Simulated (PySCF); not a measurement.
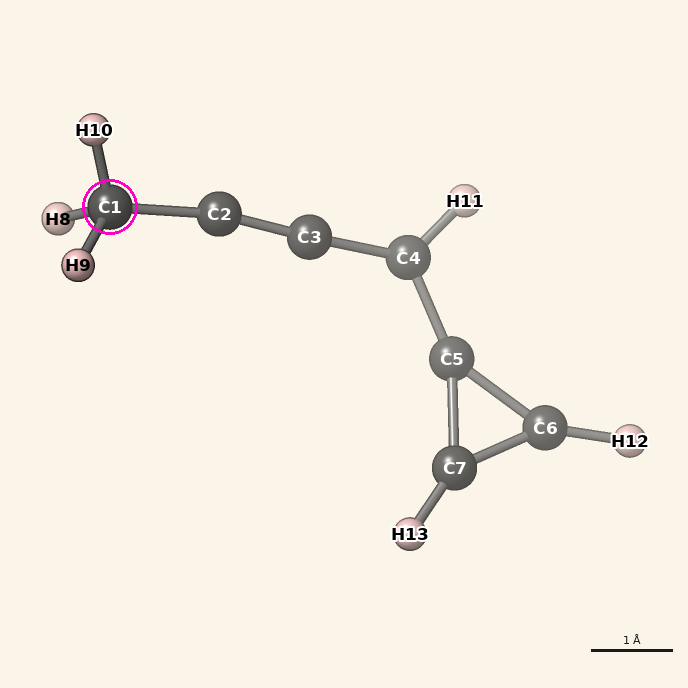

Orthographic view. Distant atoms are faded towards the background colour. Geometry: a frame of a GFN2-xTB molecular-dynamics simulation, not a minimum.

Question: Name the neighbours of the circled atom.

Answer: The circled atom is C1; it is bonded to C2, H8, H9, H10.

Question: Of C1 and H8, which is nearer the viewer?

Answer: C1; the bond to H8 points away from the viewer, so it looks shorter than its 1.12 Å.

Question: What is the shortest path along bonds from the circled atom to H12?

Answer: C1–C2–C3–C4–C5–C6–H12, 6 bonds; through space the two are 7.17 Å apart.

Time and hardware: the PBE0/pcSseg-1 NMR shielding run behind this (13 atoms in its input) took 37 s (wall time) on one thread (processor not recorded).
